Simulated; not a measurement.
GaH3O: molecular dynamics (part 1 of 3)

GaH3O, computed with RKS PBE0/def2-mTZVP.

It belongs to a series of runs on one base structure; here: dynamics from the highest image of the converged band.

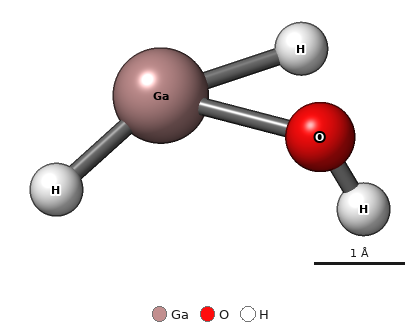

Fig. 1: The input geometry (ball-and-stick view, seen at a tilt). Sticks mark near contacts.

The input
```yaml
crystal:
  periodic: [false, false, false]
  atoms:
    - { symbol: Ga, position_ang: [0.217509, 0.068989, -0.453178] }
    - { symbol: O, position_ang: [0.869344, 0.200125, 1.452232] }
    - { symbol: H, position_ang: [0.669737, -0.494508, 2.099539] }
    - { symbol: H, position_ang: [1.659935, -0.157817, 0.327124] }
    - { symbol: H, position_ang: [-1.371225, 0.101813, -0.597317] }
basis:
  gaussian: { orbitals: def2-mTZVP }
hamiltonian:
  xc: pbe0
md:
  timestep: 0.5
  n_steps: 200
  ensemble: nve
  temperature: 100.0
  initial_velocities: maxwell_boltzmann
  seed: 2086
```

Hardware: 1 thread of Arm Neoverse V1, 24 GiB of memory available, shared host.

Launched with:
```bash
dft run input.yaml --threads 1 --pin off --max-ram 2048MiB --backend cpu --events-out ev --progress --plain --runs-dir out
```

The program's output
```
Engine: dft, aarch64-unknown-linux-gnu
Functional definition: PBE0
  parameter a = 0.25
  parameter kappa = 0.804
  parameter beta = 0.06672455060314922
  exchange = (1 - a)*pbe_x(kappa = kappa, mu = beta*pi^2/3) + a*exact_x
  correlation = pbe_c(beta = beta)
694 factors; integrals over basis functions are off by at most 6.0e-4 eV
mean field evaluation 1: about -54455.8996 eV, gradient 6.4e1 eV
mean field evaluation 2: about -54375.8615 eV, gradient 1.8e2 eV
mean field evaluation 4: about -54462.8730 eV, gradient 1.2e1 eV
mean field evaluation 8: about -54463.1376 eV, gradient 3.4e-1 eV
mean field evaluation 16: about -54463.1379 eV, gradient 6.5e-5 eV
mean field -54463.13789372 eV, -2001.4834011534 hartree, gradient 6.5e-5 eV, S^2 0.000000; 0 other end points of the search recorded, 0 dependent functions left out
the calculation of the forces begins
reference -54463.13791939 eV, -2001.4834020967 hartree; 21, 21 occupied and 48, 48 virtual orbitals, 694 factors
md step     0: t =     0.00 fs  T =   100.0 K  F+E_penalty+E_count = -54463.13789372 eV  E_kin = 0.038778 eV  conserved = -54463.09911572 eV  (25 SCF iters)
these checks for a lower state are left out or cut short: starts, cluster_reference, orbital_swaps, neighbouring_geometries, increment
694 factors; integrals over basis functions are off by at most 6.1e-4 eV
mean field -54463.13739320 eV, -2001.4833827597 hartree, gradient 2.3e-5 eV, S^2 0.000000; 0 other end points of the search recorded, 0 dependent functions left out
the calculation of the forces begins
reference -54463.13741887 eV, -2001.4833837029 hartree; 21, 21 occupied and 48, 48 virtual orbitals, 694 factors
md step     1: t =     0.50 fs  T =    98.7 K  F+E_penalty+E_count = -54463.13739320 eV  E_kin = 0.038284 eV  conserved = -54463.09910949 eV  (25 SCF iters)
[... from here on the SCF iterations and repeated set-up lines of each step are left out, up to the last step ...]
md step     2: t =     1.00 fs  T =    95.1 K  F+E_penalty+E_count = -54463.13597707 eV  E_kin = 0.036884 eV  conserved = -54463.09909300 eV  (25 SCF iters)
md step     3: t =     1.50 fs  T =    89.8 K  F+E_penalty+E_count = -54463.13390402 eV  E_kin = 0.034833 eV  conserved = -54463.09907064 eV  (25 SCF iters)
md step     4: t =     2.00 fs  T =    83.8 K  F+E_penalty+E_count = -54463.13152656 eV  E_kin = 0.032479 eV  conserved = -54463.09904754 eV  (25 SCF iters)
md step     5: t =     2.50 fs  T =    77.8 K  F+E_penalty+E_count = -54463.12921193 eV  E_kin = 0.030185 eV  conserved = -54463.09902740 eV  (25 SCF iters)
md step     6: t =     3.00 fs  T =    72.9 K  F+E_penalty+E_count = -54463.12728404 eV  E_kin = 0.028273 eV  conserved = -54463.09901143 eV  (25 SCF iters)
md step     7: t =     3.50 fs  T =    69.6 K  F+E_penalty+E_count = -54463.12600349 eV  E_kin = 0.027005 eV  conserved = -54463.09899870 eV  (25 SCF iters)
md step     8: t =     4.00 fs  T =    68.6 K  F+E_penalty+E_count = -54463.12558058 eV  E_kin = 0.026593 eV  conserved = -54463.09898751 eV  (25 SCF iters)
md step     9: t =     4.50 fs  T =    70.2 K  F+E_penalty+E_count = -54463.12620034 eV  E_kin = 0.027224 eV  conserved = -54463.09897679 eV  (25 SCF iters)
md step    10: t =     5.00 fs  T =    75.0 K  F+E_penalty+E_count = -54463.12803873 eV  E_kin = 0.029072 eV  conserved = -54463.09896656 eV  (25 SCF iters)
md step    11: t =     5.50 fs  T =    83.3 K  F+E_penalty+E_count = -54463.13126224 eV  E_kin = 0.032305 eV  conserved = -54463.09895735 eV  (24 SCF iters)
md step    12: t =     6.00 fs  T =    95.6 K  F+E_penalty+E_count = -54463.13601959 eV  E_kin = 0.037071 eV  conserved = -54463.09894904 eV  (24 SCF iters)
md step    13: t =     6.50 fs  T =   112.2 K  F+E_penalty+E_count = -54463.14244399 eV  E_kin = 0.043504 eV  conserved = -54463.09893958 eV  (25 SCF iters)
md step    14: t =     7.00 fs  T =   133.5 K  F+E_penalty+E_count = -54463.15068534 eV  E_kin = 0.051761 eV  conserved = -54463.09892438 eV  (25 SCF iters)
md step    15: t =     7.50 fs  T =   160.1 K  F+E_penalty+E_count = -54463.16098344 eV  E_kin = 0.062087 eV  conserved = -54463.09889634 eV  (32 SCF iters)
md step    16: t =     8.00 fs  T =   193.2 K  F+E_penalty+E_count = -54463.17378114 eV  E_kin = 0.074934 eV  conserved = -54463.09884685 eV  (33 SCF iters)
md step    17: t =     8.50 fs  T =   234.9 K  F+E_penalty+E_count = -54463.18986316 eV  E_kin = 0.091096 eV  conserved = -54463.09876727 eV  (33 SCF iters)
md step    18: t =     9.00 fs  T =   288.4 K  F+E_penalty+E_count = -54463.21049532 eV  E_kin = 0.111844 eV  conserved = -54463.09865141 eV  (27 SCF iters)
md step    19: t =     9.50 fs  T =   358.5 K  F+E_penalty+E_count = -54463.23752880 eV  E_kin = 0.139030 eV  conserved = -54463.09849890 eV  (33 SCF iters)
md step    20: t =    10.00 fs  T =   451.6 K  F+E_penalty+E_count = -54463.27342223 eV  E_kin = 0.175102 eV  conserved = -54463.09832004 eV  (33 SCF iters)
md step    21: t =    10.50 fs  T =   575.0 K  F+E_penalty+E_count = -54463.32110837 eV  E_kin = 0.222962 eV  conserved = -54463.09814622 eV  (32 SCF iters)
md step    22: t =    11.00 fs  T =   736.3 K  F+E_penalty+E_count = -54463.38356049 eV  E_kin = 0.285510 eV  conserved = -54463.09805028 eV  (32 SCF iters)
md step    23: t =    11.50 fs  T =   940.2 K  F+E_penalty+E_count = -54463.46277402 eV  E_kin = 0.364593 eV  conserved = -54463.09818093 eV  (31 SCF iters)
md step    24: t =    12.00 fs  T =  1183.4 K  F+E_penalty+E_count = -54463.55770011 eV  E_kin = 0.458902 eV  conserved = -54463.09879860 eV  (31 SCF iters)
md step    25: t =    12.50 fs  T =  1445.4 K  F+E_penalty+E_count = -54463.66072238 eV  E_kin = 0.560479 eV  conserved = -54463.10024309 eV  (30 SCF iters)
md step    26: t =    13.00 fs  T =  1678.2 K  F+E_penalty+E_count = -54463.75342146 eV  E_kin = 0.650776 eV  conserved = -54463.10264512 eV  (30 SCF iters)
md step    27: t =    13.50 fs  T =  1807.7 K  F+E_penalty+E_count = -54463.80615485 eV  E_kin = 0.700980 eV  conserved = -54463.10517496 eV  (30 SCF iters)
md step    28: t =    14.00 fs  T =  1770.5 K  F+E_penalty+E_count = -54463.79188682 eV  E_kin = 0.686556 eV  conserved = -54463.10533099 eV  (30 SCF iters)
md step    29: t =    14.50 fs  T =  1600.6 K  F+E_penalty+E_count = -54463.72133164 eV  E_kin = 0.620668 eV  conserved = -54463.10066346 eV  (30 SCF iters)
md step    30: t =    15.00 fs  T =  1485.4 K  F+E_penalty+E_count = -54463.67029405 eV  E_kin = 0.576018 eV  conserved = -54463.09427646 eV  (30 SCF iters)
md step    31: t =    15.50 fs  T =  1637.3 K  F+E_penalty+E_count = -54463.72931246 eV  E_kin = 0.634907 eV  conserved = -54463.09440555 eV  (30 SCF iters)
md step    32: t =    16.00 fs  T =  2046.9 K  F+E_penalty+E_count = -54463.89533866 eV  E_kin = 0.793730 eV  conserved = -54463.10160871 eV  (30 SCF iters)
md step    33: t =    16.50 fs  T =  2471.5 K  F+E_penalty+E_count = -54464.06597554 eV  E_kin = 0.958414 eV  conserved = -54463.10756138 eV  (30 SCF iters)
md step    34: t =    17.00 fs  T =  2685.7 K  F+E_penalty+E_count = -54464.14958354 eV  E_kin = 1.041444 eV  conserved = -54463.10813934 eV  (30 SCF iters)
md step    35: t =    17.50 fs  T =  2638.4 K  F+E_penalty+E_count = -54464.12857275 eV  E_kin = 1.023131 eV  conserved = -54463.10544172 eV  (30 SCF iters)
md step    36: t =    18.00 fs  T =  2409.6 K  F+E_penalty+E_count = -54464.03664304 eV  E_kin = 0.934381 eV  conserved = -54463.10226197 eV  (26 SCF iters)
md step    37: t =    18.50 fs  T =  2112.6 K  F+E_penalty+E_count = -54463.91904148 eV  E_kin = 0.819211 eV  conserved = -54463.09983052 eV  (31 SCF iters)
md step    38: t =    19.00 fs  T =  1841.6 K  F+E_penalty+E_count = -54463.81241292 eV  E_kin = 0.714130 eV  conserved = -54463.09828290 eV  (31 SCF iters)
md step    39: t =    19.50 fs  T =  1659.8 K  F+E_penalty+E_count = -54463.74102802 eV  E_kin = 0.643629 eV  conserved = -54463.09739892 eV  (31 SCF iters)
md step    40: t =    20.00 fs  T =  1604.5 K  F+E_penalty+E_count = -54463.71916304 eV  E_kin = 0.622194 eV  conserved = -54463.09696934 eV  (30 SCF iters)
md step    41: t =    20.50 fs  T =  1694.1 K  F+E_penalty+E_count = -54463.75384975 eV  E_kin = 0.656930 eV  conserved = -54463.09691956 eV  (31 SCF iters)
md step    42: t =    21.00 fs  T =  1930.3 K  F+E_penalty+E_count = -54463.84586281 eV  E_kin = 0.748523 eV  conserved = -54463.09733988 eV  (32 SCF iters)
md step    43: t =    21.50 fs  T =  2294.8 K  F+E_penalty+E_count = -54463.98836350 eV  E_kin = 0.889877 eV  conserved = -54463.09848674 eV  (30 SCF iters)
md step    44: t =    22.00 fs  T =  2740.0 K  F+E_penalty+E_count = -54464.16323557 eV  E_kin = 1.062500 eV  conserved = -54463.10073541 eV  (29 SCF iters)
md step    45: t =    22.50 fs  T =  3176.6 K  F+E_penalty+E_count = -54464.33615163 eV  E_kin = 1.231822 eV  conserved = -54463.10432923 eV  (29 SCF iters)
md step    46: t =    23.00 fs  T =  3471.6 K  F+E_penalty+E_count = -54464.45479958 eV  E_kin = 1.346217 eV  conserved = -54463.10858263 eV  (30 SCF iters)
md step    47: t =    23.50 fs  T =  3486.5 K  F+E_penalty+E_count = -54464.46250735 eV  E_kin = 1.351996 eV  conserved = -54463.11051086 eV  (30 SCF iters)
md step    48: t =    24.00 fs  T =  3195.3 K  F+E_penalty+E_count = -54464.34441508 eV  E_kin = 1.239057 eV  conserved = -54463.10535837 eV  (30 SCF iters)
md step    49: t =    24.50 fs  T =  2822.4 K  F+E_penalty+E_count = -54464.18874375 eV  E_kin = 1.094456 eV  conserved = -54463.09428772 eV  (30 SCF iters)
md step    50: t =    25.00 fs  T =  2745.7 K  F+E_penalty+E_count = -54464.15502994 eV  E_kin = 1.064716 eV  conserved = -54463.09031371 eV  (30 SCF iters)
md step    51: t =    25.50 fs  T =  3089.2 K  F+E_penalty+E_count = -54464.29726293 eV  E_kin = 1.197927 eV  conserved = -54463.09933622 eV  (30 SCF iters)
md step    52: t =    26.00 fs  T =  3561.2 K  F+E_penalty+E_count = -54464.48975928 eV  E_kin = 1.380959 eV  conserved = -54463.10879998 eV  (30 SCF iters)
md step    53: t =    26.50 fs  T =  3812.5 K  F+E_penalty+E_count = -54464.58869047 eV  E_kin = 1.478421 eV  conserved = -54463.11026989 eV  (29 SCF iters)
md step    54: t =    27.00 fs  T =  3741.5 K  F+E_penalty+E_count = -54464.55754538 eV  E_kin = 1.450897 eV  conserved = -54463.10664814 eV  (26 SCF iters)
md step    55: t =    27.50 fs  T =  3448.9 K  F+E_penalty+E_count = -54464.43980366 eV  E_kin = 1.337408 eV  conserved = -54463.10239561 eV  (29 SCF iters)
md step    56: t =    28.00 fs  T =  3085.2 K  F+E_penalty+E_count = -54464.29574811 eV  E_kin = 1.196395 eV  conserved = -54463.09935307 eV  (29 SCF iters)
md step    57: t =    28.50 fs  T =  2769.4 K  F+E_penalty+E_count = -54464.17153990 eV  E_kin = 1.073908 eV  conserved = -54463.09763159 eV  (29 SCF iters)
md step    58: t =    29.00 fs  T =  2573.0 K  F+E_penalty+E_count = -54464.09460110 eV  E_kin = 0.997752 eV  conserved = -54463.09684889 eV  (29 SCF iters)
md step    59: t =    29.50 fs  T =  2530.4 K  F+E_penalty+E_count = -54464.07794642 eV  E_kin = 0.981257 eV  conserved = -54463.09668928 eV  (29 SCF iters)
md step    60: t =    30.00 fs  T =  2649.4 K  F+E_penalty+E_count = -54464.12444047 eV  E_kin = 1.027378 eV  conserved = -54463.09706251 eV  (29 SCF iters)
md step    61: t =    30.50 fs  T =  2913.9 K  F+E_penalty+E_count = -54464.22806737 eV  E_kin = 1.129944 eV  conserved = -54463.09812298 eV  (29 SCF iters)
md step    62: t =    31.00 fs  T =  3279.1 K  F+E_penalty+E_count = -54464.37179085 eV  E_kin = 1.271573 eV  conserved = -54463.10021769 eV  (29 SCF iters)
md step    63: t =    31.50 fs  T =  3660.2 K  F+E_penalty+E_count = -54464.52301212 eV  E_kin = 1.419354 eV  conserved = -54463.10365831 eV  (28 SCF iters)
md step    64: t =    32.00 fs  T =  3926.6 K  F+E_penalty+E_count = -54464.63065901 eV  E_kin = 1.522646 eV  conserved = -54463.10801341 eV  (30 SCF iters)
md step    65: t =    32.50 fs  T =  3930.5 K  F+E_penalty+E_count = -54464.63495709 eV  E_kin = 1.524165 eV  conserved = -54463.11079168 eV  (30 SCF iters)
md step    66: t =    33.00 fs  T =  3610.0 K  F+E_penalty+E_count = -54464.50723508 eV  E_kin = 1.399894 eV  conserved = -54463.10734069 eV  (30 SCF iters)
md step    67: t =    33.50 fs  T =  3134.9 K  F+E_penalty+E_count = -54464.31263921 eV  E_kin = 1.215640 eV  conserved = -54463.09699896 eV  (30 SCF iters)
md step    68: t =    34.00 fs  T =  2872.6 K  F+E_penalty+E_count = -54464.20471158 eV  E_kin = 1.113944 eV  conserved = -54463.09076781 eV  (29 SCF iters)
md step    69: t =    34.50 fs  T =  3025.9 K  F+E_penalty+E_count = -54464.27065629 eV  E_kin = 1.173370 eV  conserved = -54463.09728610 eV  (30 SCF iters)
md step    70: t =    35.00 fs  T =  3387.4 K  F+E_penalty+E_count = -54464.42041066 eV  E_kin = 1.313577 eV  conserved = -54463.10683411 eV  (29 SCF iters)
md step    71: t =    35.50 fs  T =  3612.7 K  F+E_penalty+E_count = -54464.51043410 eV  E_kin = 1.400915 eV  conserved = -54463.10951911 eV  (29 SCF iters)
md step    72: t =    36.00 fs  T =  3556.0 K  F+E_penalty+E_count = -54464.48567827 eV  E_kin = 1.378929 eV  conserved = -54463.10674917 eV  (25 SCF iters)
md step    73: t =    36.50 fs  T =  3279.5 K  F+E_penalty+E_count = -54464.37460239 eV  E_kin = 1.271709 eV  conserved = -54463.10289353 eV  (28 SCF iters)
md step    74: t =    37.00 fs  T =  2913.0 K  F+E_penalty+E_count = -54464.22960565 eV  E_kin = 1.129600 eV  conserved = -54463.10000572 eV  (29 SCF iters)
md step    75: t =    37.50 fs  T =  2566.4 K  F+E_penalty+E_count = -54464.09348799 eV  E_kin = 0.995204 eV  conserved = -54463.09828350 eV  (29 SCF iters)
md step    76: t =    38.00 fs  T =  2310.4 K  F+E_penalty+E_count = -54463.99331001 eV  E_kin = 0.895943 eV  conserved = -54463.09736658 eV  (29 SCF iters)
md step    77: t =    38.50 fs  T =  2184.7 K  F+E_penalty+E_count = -54463.94415624 eV  E_kin = 0.847196 eV  conserved = -54463.09696052 eV  (29 SCF iters)
md step    78: t =    39.00 fs  T =  2207.3 K  F+E_penalty+E_count = -54463.95292707 eV  E_kin = 0.855940 eV  conserved = -54463.09698718 eV  (29 SCF iters)
md step    79: t =    39.50 fs  T =  2376.9 K  F+E_penalty+E_count = -54464.01930069 eV  E_kin = 0.921717 eV  conserved = -54463.09758333 eV  (29 SCF iters)
md step    80: t =    40.00 fs  T =  2668.1 K  F+E_penalty+E_count = -54464.13369702 eV  E_kin = 1.034628 eV  conserved = -54463.09906941 eV  (29 SCF iters)
md step    81: t =    40.50 fs  T =  3019.8 K  F+E_penalty+E_count = -54464.27284509 eV  E_kin = 1.170999 eV  conserved = -54463.10184571 eV  (29 SCF iters)
md step    82: t =    41.00 fs  T =  3324.2 K  F+E_penalty+E_count = -54464.39504255 eV  E_kin = 1.289072 eV  conserved = -54463.10597050 eV  (30 SCF iters)
md step    83: t =    41.50 fs  T =  3435.5 K  F+E_penalty+E_count = -54464.44224564 eV  E_kin = 1.332202 eV  conserved = -54463.11004409 eV  (30 SCF iters)
md step    84: t =    42.00 fs  T =  3237.0 K  F+E_penalty+E_count = -54464.36521684 eV  E_kin = 1.255262 eV  conserved = -54463.10995476 eV  (30 SCF iters)
md step    85: t =    42.50 fs  T =  2791.4 K  F+E_penalty+E_count = -54464.18411227 eV  E_kin = 1.082450 eV  conserved = -54463.10166211 eV  (30 SCF iters)
md step    86: t =    43.00 fs  T =  2429.4 K  F+E_penalty+E_count = -54464.03332078 eV  E_kin = 0.942060 eV  conserved = -54463.09126077 eV  (30 SCF iters)
md step    87: t =    43.50 fs  T =  2498.8 K  F+E_penalty+E_count = -54464.06179225 eV  E_kin = 0.968966 eV  conserved = -54463.09282661 eV  (30 SCF iters)
md step    88: t =    44.00 fs  T =  2947.1 K  F+E_penalty+E_count = -54464.24682343 eV  E_kin = 1.142817 eV  conserved = -54463.10400596 eV  (30 SCF iters)
md step    89: t =    44.50 fs  T =  3387.9 K  F+E_penalty+E_count = -54464.42432136 eV  E_kin = 1.313746 eV  conserved = -54463.11057583 eV  (26 SCF iters)
md step    90: t =    45.00 fs  T =  3538.3 K  F+E_penalty+E_count = -54464.48141404 eV  E_kin = 1.372086 eV  conserved = -54463.10932797 eV  (30 SCF iters)
```

The PBE0/def2-mTZVP dynamics run behind this (5 atoms in its input) took 6.8 min on one thread of Arm Neoverse V1. The machine was shared with other jobs. The program was a development build.
